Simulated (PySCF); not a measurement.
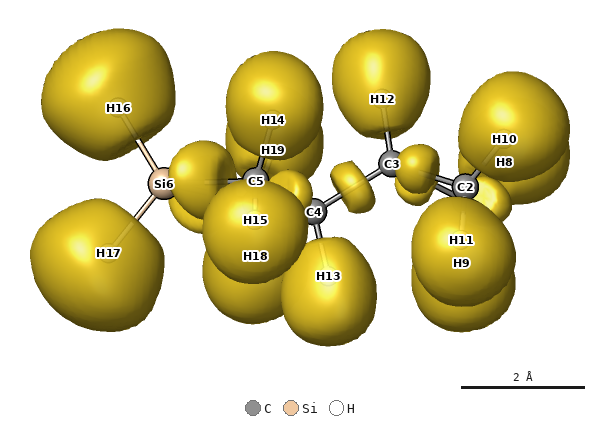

Figure 1: C6H12Si (SMILES C1CC1C1C[SiH2]C1). Isosurface of the electron localisation function at 0.8 (yellow), seen from one side. Only the valence region is drawn (cores and ρ < 0.01 e/Å³ removed).

Geometry: GFN2-xTB.

Theory: PBE0/pcSseg-1, SCF density, gas phase, non-relativistic (PySCF).

```yaml
atoms:
  - { symbol: C, position_ang: [2.2952, -0.5036, 0.2686] }
  - { symbol: C, position_ang: [2.1769, 0.7476, -0.5475] }
  - { symbol: C, position_ang: [1.0172, -0.1986, -0.4543] }
  - { symbol: C, position_ang: [-0.2177, 0.1851, 0.3145] }
  - { symbol: C, position_ang: [-1.2693, 0.9536, -0.5224] }
  - { symbol: Si, position_ang: [-2.6697, -0.1661, 0.1330] }
  - { symbol: C, position_ang: [-1.0816, -1.0194, 0.7621] }
  - { symbol: H, position_ang: [2.9228, -1.3005, -0.1013] }
  - { symbol: H, position_ang: [2.3040, -0.4104, 1.3443] }
  - { symbol: H, position_ang: [2.7230, 0.8084, -1.4768] }
  - { symbol: H, position_ang: [2.1055, 1.6907, -0.0268] }
  - { symbol: H, position_ang: [0.8042, -0.7938, -1.3362] }
  - { symbol: H, position_ang: [0.0728, 0.7792, 1.1840] }
  - { symbol: H, position_ang: [-1.0787, 0.8468, -1.5891] }
  - { symbol: H, position_ang: [-1.3069, 2.0192, -0.3086] }
  - { symbol: H, position_ang: [-3.4776, -0.8845, -0.8527] }
  - { symbol: H, position_ang: [-3.5175, 0.4277, 1.1683] }
  - { symbol: H, position_ang: [-0.9965, -1.2510, 1.8213] }
  - { symbol: H, position_ang: [-0.8160, -1.9212, 0.2123] }
```

**Identify the bonds, lone pairs and shells in this picture.**

The ELF exceeds this value in six regions between bonded C–C atoms (shared pairs), two regions between bonded C–Si atoms (shared pairs) and twelve regions around hydrogen nuclei. Profiles from the grid: C–C (1.50 Å): the ELF peaks at about 0.90 between the atoms; localised, covalent bonding. C–Si (1.91 Å): the ELF peaks at about 0.95 between the atoms; a shared electron pair.

Run time: the PBE0/pcSseg-1 NMR shielding run behind this (19 atoms in its input) took 34 s of wall time on one thread of Arm Neoverse V1, with a peak memory of 0.85 GiB. The host was shared with other jobs.
